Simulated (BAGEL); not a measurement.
# BP2H4Cl (SMILES PB(P)Cl) at HF/3-21G (density fitting with qzvpp-jkfit)

What is the vertical singlet–triplet gap of BP2H4Cl at HF/3-21G (density fitting with qzvpp-jkfit)? 

The calculation is run with BAGEL 1.2.2.

## 1. Starting point

BP2H4Cl: 8 atoms, total charge 0, spin state singlet. SMILES: `PB(P)Cl`. The shape is that of a GFN2-xTB optimisation. This is one conformer, not always the lowest.

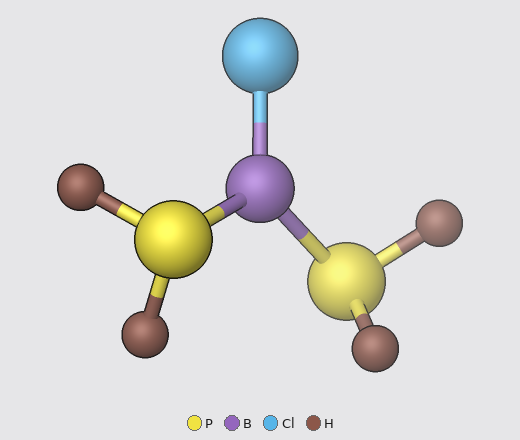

The structure, seen from a chosen angle (phosphorus yellow, boron purple, chlorine blue, hydrogen brown).

## 2. The energy at HF/3-21G (density fitting with qzvpp-jkfit)

Input file input.json:

```json
{ "bagel" : [

{
  "title" : "molecule",
  "basis" : "3-21g",
  "df_basis" : "qzvpp-jkfit",
  "angstrom" : true,
  "geometry" : [
    { "atom" : "P", "xyz" : [       0.007740,       1.561590,      -0.662290 ] },
    { "atom" : "B", "xyz" : [      -0.258390,      -0.301410,      -0.405530 ] },
    { "atom" : "P", "xyz" : [       0.322500,      -1.173470,       1.178610 ] },
    { "atom" : "Cl", "xyz" : [      -1.039450,      -1.212140,      -1.625230 ] },
    { "atom" : "H", "xyz" : [      -1.258800,       1.897650,      -1.099790 ] },
    { "atom" : "H", "xyz" : [      -0.196700,       1.953020,       0.648750 ] },
    { "atom" : "H", "xyz" : [       1.489530,      -0.453460,       1.361890 ] },
    { "atom" : "H", "xyz" : [       0.933570,      -2.271790,       0.603590 ] }
  ]
},

{
  "title" : "hf"
},

{
  "title" : "print",
  "file" : "orbitals.molden",
  "orbitals" : true
}

]}
```

Started as:

```
$ BAGEL_NUM_THREADS=1 BAGEL input.json > input.out
```

Output:

```text
* using 1 threads per process

  ===============================================================
  ===============================================================

  *** Geometry ***

  { "atom" : "P", "xyz" : [      0.014626,      2.950977,     -1.251547 ] },
  { "atom" : "B", "xyz" : [     -0.488286,     -0.569582,     -0.766341 ] },
  { "atom" : "P", "xyz" : [      0.609437,     -2.217537,      2.227250 ] },
  { "atom" : "Cl", "xyz" : [     -1.964276,     -2.290613,     -3.071240 ] },
  { "atom" : "H", "xyz" : [     -2.378787,      3.586039,     -2.078302 ] },
  { "atom" : "H", "xyz" : [     -0.371709,      3.690673,      1.225960 ] },
  { "atom" : "H", "xyz" : [      2.814804,     -0.856915,      2.573599 ] },
  { "atom" : "H", "xyz" : [      1.764192,     -4.293061,      1.140620 ] },

  Number of auxiliary basis functions:      531

  Since a DF basis is specified, we compute 2- and 3-index integrals:
    o Being stored without compression. Storage requirement is 0.013 GB

  Number of basis functions:       56
  Number of electrons      :       56

    * METHOD: MOLECULE                             0.37

  *** RHF ***

  === Nuclear Repulsion ===
   237.8184988997

      * DIIS with orbital gradients will be used.

  === RHF iteration (3-21g) ===
      0      -1162.09211082          0.01027583           0.09
      1      -1162.14800517          0.00377950           0.09
      2      -1162.15428256          0.00108304           0.08
      3      -1162.15517554          0.00020428           0.08
      4      -1162.15522144          0.00005087           0.08
      5      -1162.15522425          0.00001445           0.08
      6      -1162.15522446          0.00000433           0.08
      7      -1162.15522448          0.00000145           0.08
      8      -1162.15522448          0.00000060           0.08
      9      -1162.15522448          0.00000023           0.08
     10      -1162.15522448          0.00000006           0.08
     11      -1162.15522448          0.00000002           0.08
     12      -1162.15522448          0.00000001           0.08
    * SCF iteration converged.

    * Permanent dipole moment:
           (   -0.197340,    -0.228544,    -0.308801) a.u.

    * METHOD: HF                                   1.32

    * METHOD: PRINT                                0.01

  ===============================================================
```

It took 1.9 s on 1 thread of Arm Neoverse N1, shared host; peak memory 0.097 GiB.

## 3. The triplet

Input file input.json:

```json
{ "bagel": [

{
  "title": "molecule",
  "basis": "3-21g",
  "df_basis": "qzvpp-jkfit",
  "angstrom": "true",
  "geometry": [
    { "atom": "P", "xyz": [       0.007740,       1.561590,      -0.662290 ] },
    { "atom": "B", "xyz": [      -0.258390,      -0.301410,      -0.405530 ] },
    { "atom": "P", "xyz": [       0.322500,      -1.173470,       1.178610 ] },
    { "atom": "Cl", "xyz": [      -1.039450,      -1.212140,      -1.625230 ] },
    { "atom": "H", "xyz": [      -1.258800,       1.897650,      -1.099790 ] },
    { "atom": "H", "xyz": [      -0.196700,       1.953020,       0.648750 ] },
    { "atom": "H", "xyz": [       1.489530,      -0.453460,       1.361890 ] },
    { "atom": "H", "xyz": [       0.933570,      -2.271790,       0.603590 ] }
  ]
},

{
  "title": "uhf",
  "nopen": 2
},

{
  "title": "print",
  "file": "orbitals.molden",
  "orbitals": "true"
}

]}
```

Started as:

```
$ BAGEL_NUM_THREADS=1 BAGEL input.json > input.out
```

Output:

```text
* using 1 threads per process

  ===============================================================
  ===============================================================

  *** Geometry ***

  { "atom" : "P", "xyz" : [      0.014626,      2.950977,     -1.251547 ] },
  { "atom" : "B", "xyz" : [     -0.488286,     -0.569582,     -0.766341 ] },
  { "atom" : "P", "xyz" : [      0.609437,     -2.217537,      2.227250 ] },
  { "atom" : "Cl", "xyz" : [     -1.964276,     -2.290613,     -3.071240 ] },
  { "atom" : "H", "xyz" : [     -2.378787,      3.586039,     -2.078302 ] },
  { "atom" : "H", "xyz" : [     -0.371709,      3.690673,      1.225960 ] },
  { "atom" : "H", "xyz" : [      2.814804,     -0.856915,      2.573599 ] },
  { "atom" : "H", "xyz" : [      1.764192,     -4.293061,      1.140620 ] },

  Number of auxiliary basis functions:      531

  Since a DF basis is specified, we compute 2- and 3-index integrals:
    o Being stored without compression. Storage requirement is 0.013 GB

  Number of basis functions:       56
  Number of electrons      :       56

    * METHOD: MOLECULE                             0.37

  *** Open-shell HF ***

  === Nuclear Repulsion ===
   237.8184988997

      * DIIS with orbital gradients will be used.

  === UHF iteration (3-21g) ===
      0      -1161.93658932          0.01784493           0.17
      1      -1161.98967638          0.00548951           0.17
      2      -1161.99559167          0.00176033           0.17
      3      -1161.99666611          0.00077371           0.17
      4      -1161.99699294          0.00017242           0.17
      5      -1161.99704194          0.00009437           0.17
      6      -1161.99705421          0.00004157           0.17
      7      -1161.99705573          0.00002118           0.17
      8      -1161.99705628          0.00000731           0.17
      9      -1161.99705636          0.00000574           0.17
     10      -1161.99705640          0.00000567           0.17
     11      -1161.99705642          0.00000580           0.17
     12      -1161.99705634          0.00000472           0.17
     13      -1161.99705626          0.00000215           0.17
     14      -1161.99705626          0.00000111           0.17
     15      -1161.99705626          0.00000047           0.17
     16      -1161.99705626          0.00000023           0.17
     17      -1161.99705626          0.00000007           0.17
     18      -1161.99705626          0.00000004           0.17
     19      -1161.99705626          0.00000003           0.17
     20      -1161.99705626          0.00000003           0.17
     21      -1161.99705626          0.00000003           0.17
     22      -1161.99705626          0.00000002           0.17
     23      -1161.99705626          0.00000002           0.17
     24      -1161.99705626          0.00000002           0.17
     25      -1161.99705626          0.00000001           0.17
    * SCF iteration converged.

    * S^2 (UHF) is 2.0295

    * Permanent dipole moment:
           (   -0.500963,    -0.584896,    -0.784433) a.u.

    * METHOD: UHF                                  4.63

    * METHOD: PRINT                                0.01

  ===============================================================
```

Run time: 5.4 s. Hardware: 1 thread of Arm Neoverse N1, shared host; peak memory 0.097 GiB.

## 4. Summary of results

At HF/3-21G (density fitting with qzvpp-jkfit):

| quantity | value |
| --- | --- |
| singlet: total energy | -1162.15522 Eh |
| singlet: dipole moment | 1.10 D |
| singlet: HOMO energy | -10.28 eV |
| singlet: LUMO energy | 1.72 eV |
| singlet: HOMO–LUMO gap | 12.00 eV |
| triplet: total energy | -1161.99706 Eh |
| triplet: dipole moment | 2.79 D |
| triplet: ⟨S²⟩ | 2.030 |
| vertical energy of the triplet above the singlet | 4.304 eV |

**Reading.** At this shape the triplet lies 4.30 eV (415 kJ/mol) above the singlet.
